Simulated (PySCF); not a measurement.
## Electronic structure of C3H7GeNSi (SMILES C#C[C@H]1N[SiH2][GeH2]1) in real space

The calculation's input:

```
{"job": {"kind": "uv", "xc": "PBE0", "basis": "def2-SVPD", "nstates": 8, "ntriplets": 3}, "charge": 0, "multiplicity": 1}
C      2.756454    -0.227654    -0.408316
C      1.660804     0.255029    -0.338347
C      0.313637     0.756911    -0.281367
N     -0.608218    -0.027332    -1.113938
Si    -1.731067    -0.907916    -0.177934
Ge    -0.660879     0.396507     1.472685
H      3.728026    -0.621259    -0.453777
H      0.317852     1.804801    -0.611619
H     -0.354854    -0.147238    -2.082345
H     -3.117626    -0.592037    -0.526940
H     -1.536116    -2.356240    -0.048074
H      0.352903    -0.059921     2.505787
H     -1.125304     1.726836     2.046456
```

Command:

```sh
OMP_NUM_THREADS=1 python probes_run.py task.json out
```

Geometry: GFN2-xTB.

Level of theory: PySCF, PBE0/def2-SVPD, SCF density, gas phase.

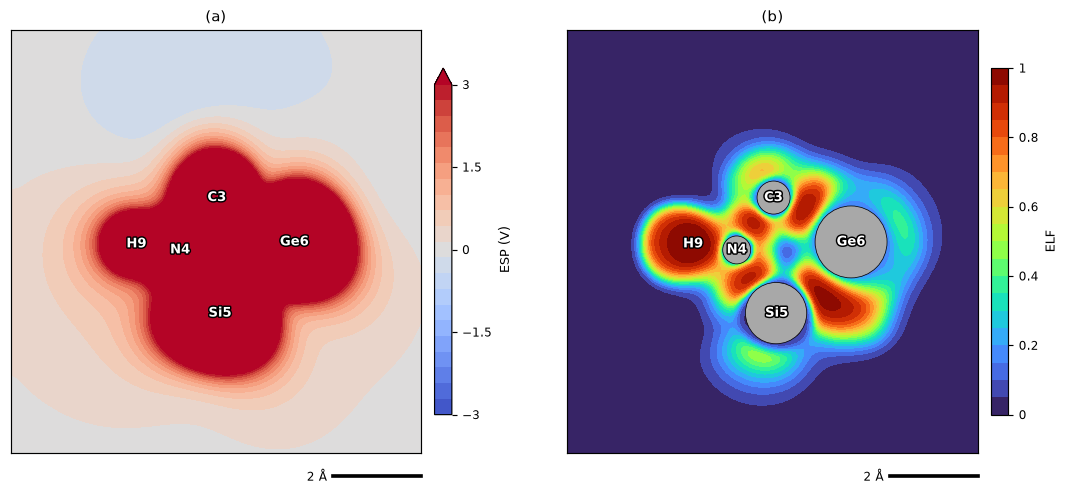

Figure 1. (a) electrostatic potential; (b) ELF on the plane of atoms C3, Ge6 and Si5. Grey discs cover the atomic cores in the ELF map.

Q: What do the fields say about this system?

A:
- The section cuts through C, N, Si, Ge and H sites.
- C–N (1.47 Å): the ELF peaks at about 0.90 between the atoms: a covalent bond.
- Si–N (1.71 Å): the ELF peaks at about 0.90 between the atoms, as expected for a polar covalent bond.
- C–Ge (2.04 Å): the ELF peaks at about 0.95 in the valence shell of C, 0.7 Å from its nucleus, and is about 0.70 at the midpoint.
- Si–Ge (2.36 Å): the ELF peaks at about 0.90 between the atoms; a shared electron pair.
- N–H (1.01 Å): the ELF climbs to about 1 towards the hydrogen, as it does in any bond to H: an ordinary covalent bond to hydrogen.
- In this plane, outside the dense part of the molecule, the potential is most negative (−0.4 V) near C2, which lies off the plane.

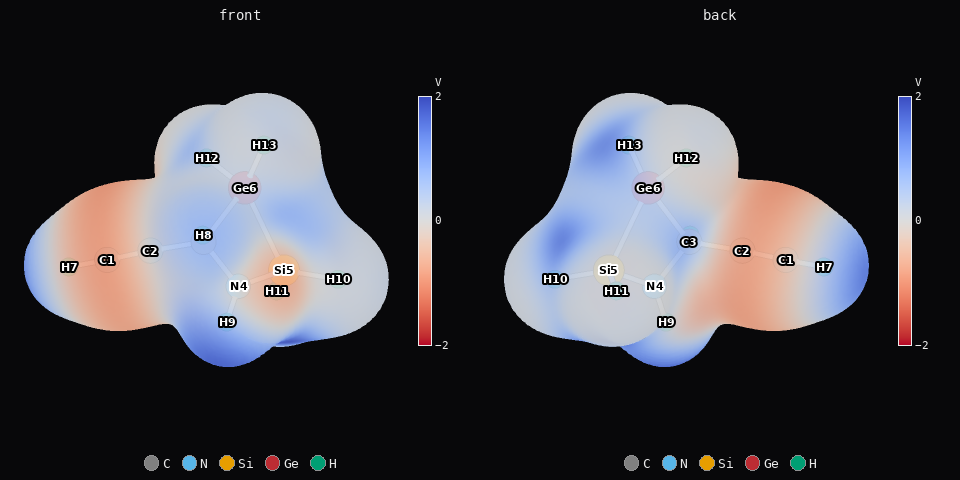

Figure 2. The electrostatic potential painted on the density surface at 0.002 e/bohr³, seen from the front and from behind; the colour scale runs from red (negative) to blue (positive).

Q: Where is the surface potential most negative and most positive?

A: The most negative region (about −0.9 V) lies over C1 and C2, the most positive (about +1.7 V) over Si5 and H9.

Q: What dipole moment does the calculation give?

A: Its dipole moment is 0.91 D.

The TDDFT PBE0/def2-SVPD run behind this (13 atoms in its input) needed 71 s (wall time) on one thread of Arm Neoverse N1, with a peak memory of 0.76 GiB. The host was shared with other jobs, which can slow a run.
